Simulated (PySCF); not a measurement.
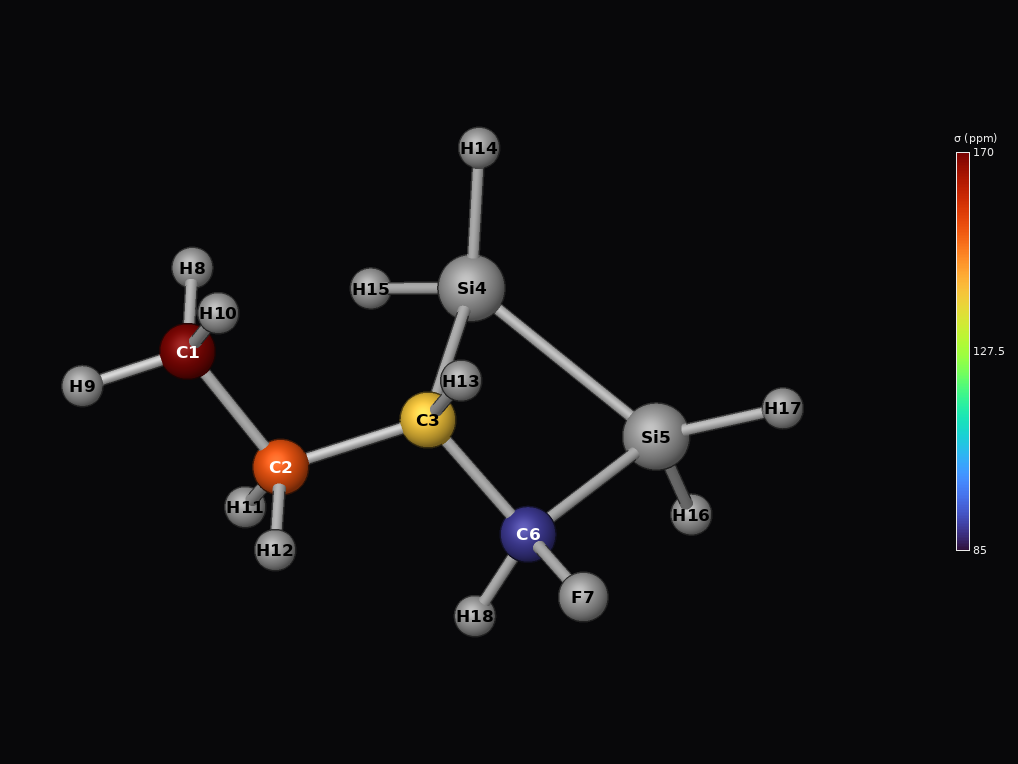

Atoms are coloured by their isotropic NMR shieldings (C only, the others grey). Computed geometry: GFN2-xTB optimisation. No frequency run is at hand to confirm it as a minimum. Method: GIAO PBE0/pcSseg-1 NMR shielding, non-relativistic, gas phase (PySCF 2.14.0).

Which C atom is the most shielded (lowest chemical shift)?

C1 (169.5 ppm).

Which C atom is the least shielded (highest chemical shift)?

C6 (89.9 ppm).

How wide is the range of C shifts?

79.6 ppm.

Give the isotropic NMR shieldings of the C atoms atom by atom.

```tsv
atom	σ (ppm)
C1	169.5
C2	154.0
C3	140.0
C6	89.9
```

The geometry is semi-empirical. Around Si such bond lengths and angles can be off by a tenth of an ångström or more and by several degrees, and values that hang on the shape move with them.

Timing: the PBE0/pcSseg-1 NMR shielding run behind this (18 atoms in its input) took 54 s on one thread of Arm Neoverse N1, with a peak memory of 0.84 GiB. The host was shared, so the time is rough.
